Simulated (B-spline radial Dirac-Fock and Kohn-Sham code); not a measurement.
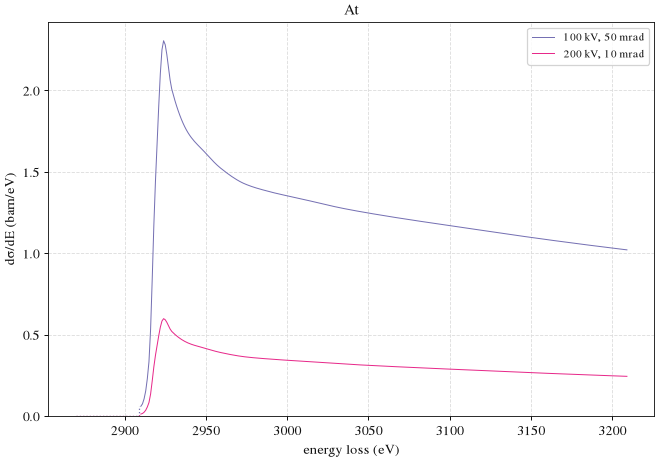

**Figure.** Energy-differential cross section of an inner-shell edge in electron energy loss, for the beam voltage and collection angle in the key. The figure is for atomic At, M4 (3d3/2) edge at 2909.0 eV. Computed with a radial B-spline solver: the first Born approximation on oscillator strengths in a Dirac–Hartree–Slater potential with a Latter tail, continuum alone (no white lines or fine structure).

The spectrum shows a delayed maximum about 15 eV above the edge: 0.060 b/eV just above threshold, 2.3 b/eV at most and 1.0 b/eV 300 eV higher, for 100 kV, 50 mrad. Integrated over the first 100 eV that is 146 b. For 200 kV, 10 mrad the peak is 0.60 b/eV.
